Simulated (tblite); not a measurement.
**CH10AsNSi2: dissociation calculation**

The run: dissociation calculation of CH10AsNSi2. Method and program: GFN2-xTB, U-SCC, GBe solvent (tblite 0.8.0).

The geometry comes from this level: GFN2-xTB.

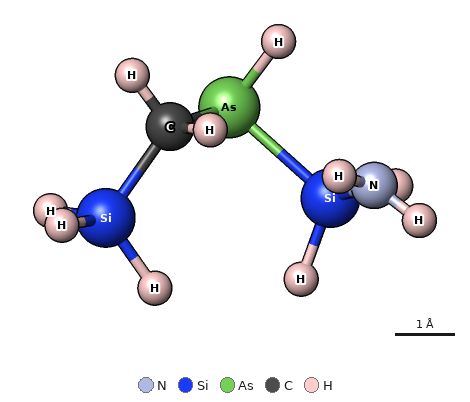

Figure 1. The structure as given in the input (ball-and-stick view, seen at a tilt).

## The input (script.py)
```python
# GFN2-xTB bond snapping energies
import json
import numpy as np
from tblite.interface import Calculator
from tblite.interface import symbols_to_numbers

symbols = list(map(str, np.loadtxt("molecule.xyz", skiprows=2, usecols=0, dtype=str, ndmin=1)))
numbers = np.array(symbols_to_numbers(symbols))
positions = np.loadtxt("molecule.xyz", skiprows=2, usecols=(1, 2, 3), ndmin=2) / 0.52917721

def run(atoms, charge, uhf):
    xtb = Calculator("GFN2-xTB", numbers[atoms], positions[atoms], charge=charge, uhf=uhf)
    xtb.set("verbosity", 0)
    xtb.add("spin-polarization", 1.0)
    xtb.add("gbe-solvation", 4.81, "p16")
    return xtb.singlepoint()

result = run(list(range(len(numbers))), 0, 0)
a, b = [2, 3, 4, 9, 10, 11, 12, 13, 14], [0, 1, 5, 6, 7, 8]  # atoms on either side of the bond
channels = [[0, 1, 0, 1], [1, 0, -1, 0], [-1, 0, 1, 0]]  # charge and unpaired electrons of a, then of b
print(f"whole molecule: E = {result.get('energy'):.8f} Eh")
print("fragment a:", " ".join(symbols[i] for i in a), "  fragment b:", " ".join(symbols[i] for i in b))
de = []
for qa, na, qb, nb in channels:
    ea, eb = run(a, qa, na).get("energy"), run(b, qb, nb).get("energy")
    de.append(float(ea + eb - result.get("energy")))
    print(f"a({qa:+d}, {na}) + b({qb:+d}, {nb}): E(a) = {ea:.6f}, E(b) = {eb:.6f} Eh, snapping energy {de[-1] * 27.211386:.3f} eV")
out = {k: np.asarray(result.get(k)).tolist() for k in ("energy", "gradient", "charges", "dipole", "orbital-energies", "orbital-occupations")}
out.update(symbols=symbols, positions=(positions * 0.529177210903).tolist(), snap=de)
json.dump(out, open("results.json", "w"))
```

## File molecule.xyz
```
15

N     -0.454260     1.485190     1.827610
Si    -1.413100     1.209220     0.415970
As    -1.417470    -1.052000    -0.137160
C      0.552190    -1.371580    -0.139260
Si     1.398340    -0.767440    -1.727080
H     -0.370140     2.421780     2.188330
H      0.435260     1.017980     1.905120
H     -0.989100     2.025080    -0.745320
H     -2.743520     1.691280     0.809550
H     -1.585060    -1.454620     1.315990
H      0.707710    -2.451070    -0.050200
H      1.015420    -0.915530     0.738310
H      1.251100     0.688030    -1.852870
H      0.784640    -1.428010    -2.884630
H      2.828000    -1.098310    -1.664360
```

Hardware: 1 thread of AMD EPYC (Zen 3), 189 GiB of memory available, shared host.

Command:
```bash
python script.py
```

## Output
```
whole molecule: E = -15.99090252 Eh
fragment a: As C Si H H H H H H   fragment b: N Si H H H H
a(+0, 1) + b(+0, 1): E(a) = -9.240645, E(b) = -6.640471 Eh, snapping energy 2.987 eV
a(+1, 0) + b(-1, 0): E(a) = -8.856654, E(b) = -6.868946 Eh, snapping energy 7.219 eV
a(-1, 0) + b(+1, 0): E(a) = -9.474573, E(b) = -6.308525 Eh, snapping energy 5.655 eV
```

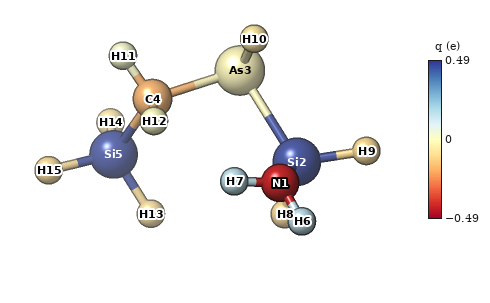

Figure 2. Mulliken charges, as the colour of each atom (ball-and-stick view, seen at a tilt; atoms are numbered from 1 in the order of the input). By element: N −0.42, Si +0.46, As −0.03, C −0.19 and H −0.12 to +0.15 e.

## Summary

- outcome: converged
- total energy: −15.990903 hartree
- basis functions: 45
- largest force: 0.045 eV/Å
- HOMO: −9.57 eV
- LUMO: −5.22 eV
- dipole moment: 2.22 D
- wall time: 0.6 s
- peak memory: 0.069 GiB
